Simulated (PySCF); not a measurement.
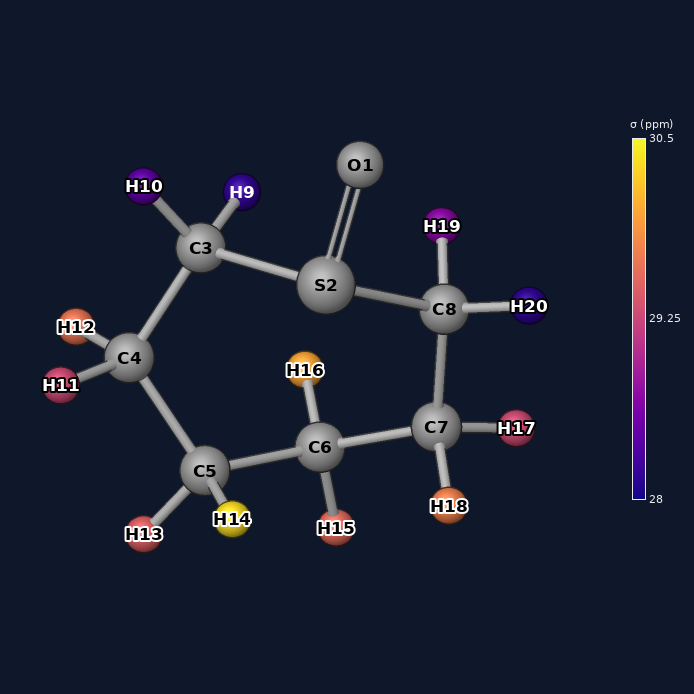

Atoms are coloured by their isotropic NMR shieldings (H only, the others grey). The computed structure is the end point of a PBE0-D3(BJ)/def2-SVP optimisation. No frequency run is at hand to confirm it as a minimum. Properties computed with GIAO PBE0/pcSseg-1 NMR shielding, non-relativistic, IEF-PCM dimethylsulfoxide (PySCF 2.14.0).

Give the isotropic NMR shieldings of the H atoms atom by atom.

```csv
atom,σ (ppm)
H9,28.16
H10,28.44
H11,29.29
H12,29.63
H13,29.47
H14,30.34
H15,29.57
H16,30.00
H17,29.29
H18,29.72
H19,28.71
H20,28.15
```

Cost: the PBE0/pcSseg-1 NMR shielding run behind this (20 atoms in its input) needed 62 s of wall time on one thread (processor not recorded).
